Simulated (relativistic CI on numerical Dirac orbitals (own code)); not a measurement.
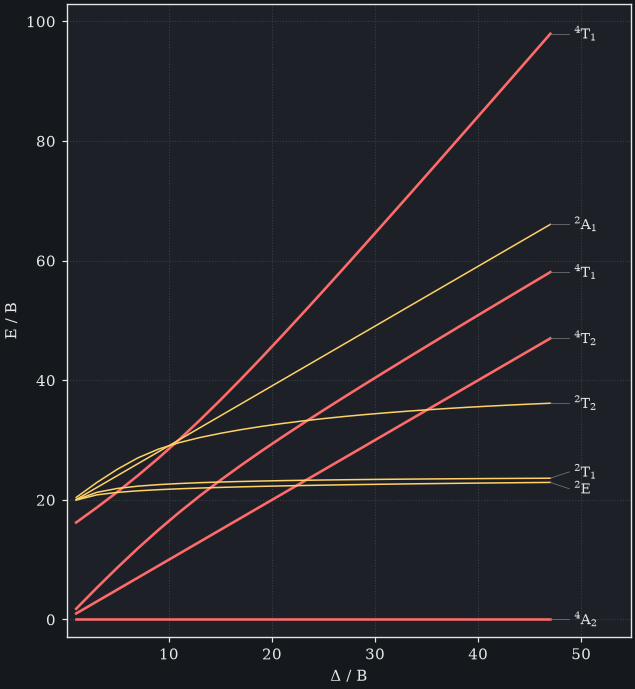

Energies of the terms of d³ in an octahedral field as Δ is swept, with B = 1,110 cm⁻¹, C = 5,570 cm⁻¹. Parametric ligand-field model of a d shell (Racah B and C, crystal field, no spin-orbit coupling), computed by exact diagonalisation. Parity subscripts are left off.

Question: Where does the ground state change, and which bands are spin-allowed?

Answer: The ground term is ⁴A₂ over the whole range. At Δ/B = 33.0 the lowest spin-allowed transitions from ⁴A₂ go to ⁴T₂ at 36,600 cm⁻¹ (273 nm), ⁴T₁ at 48,400 cm⁻¹ (207 nm) and ⁴T₁ at 78,200 cm⁻¹ (128 nm).
